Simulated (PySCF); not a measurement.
Single-point calculation, with input and output: RuH$_{3}$O$_{3}$

The run: single-point calculation of RuH$_{3}$O$_{3}$, multiplicity 6. Method and program: UHF/def2-svp (PySCF 2.14.0).

Some settings of this run were made unusual or wrong on purpose.

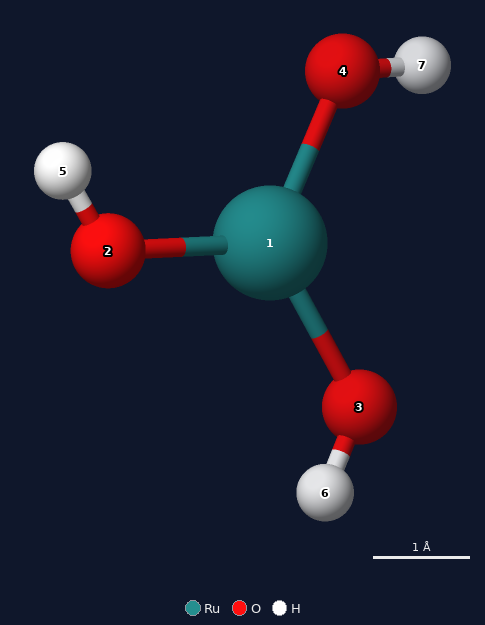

*The structure (ball-and-stick view, seen at a tilt; atoms are numbered from 1 in the order of the input). Sticks mark near contacts.*

Bond lengths as drawn: H–O 1.00 Å and O–Ru 2.02 Å.

### The input
```python
from pyscf import gto, scf

mol = gto.M(
    atom='Ru 0 0 0; O 2.0249 0.0031 0; O -1.0151 1.752 0; O -1.0098 -1.7551 0; H 2.5425 -0.8504 0; H -0.5348 2.627 0; H -2.0077 -1.7766 0',
    basis='def2-svp',
    ecp={'Ru': 'def2-svp'},
    charge=0,
    spin=5,
    verbose=3,
)
mf = scf.UHF(mol)
mf.conv_tol = 0.001
mf.kernel()
mf.dip_moment()
print('orbital energies (hartree):', [e[max(0, n-3):n+3].round(4) for e, n in zip(mf.mo_energy, mol.nelec)])
```

Hardware: 1 CPU thread, shared host.

Run as:
```bash
OMP_NUM_THREADS=1 python input.py
```

### Log
```
WARN: HOMO -0.527624190891868 >= LUMO -0.597251806298181

converged SCF energy = -320.243003031843  <S^2> = 8.7724039  2S+1 = 6.0074633
Dipole moment(X, Y, Z, Debye): -0.00020,  0.00019, -0.00000
orbital energies (hartree): [array([-0.4728, -0.4429, -0.4429,  0.0577,  0.0747,  0.1295]), array([-4.503e-01, -4.503e-01, -4.378e-01, -1.000e-04,  4.810e-02,
        4.810e-02])]
```

### What the run reported

```json
{"quantity": "outcome", "value": "converged"}
{"quantity": "SCF energy", "value": "−320.243003 hartree"}
{"quantity": "⟨S²⟩", "value": "8.772"}
{"quantity": "dipole moment", "value": "0.00 D"}
{"quantity": "wall time", "value": "2.5 s"}
```

### What went wrong

Some settings of this run were drawn to be unusual or wrong. It converged; results that depend on the unusual settings are not reference values.

Hardware: one thread of Arm Neoverse N1. The machine was shared with other jobs.
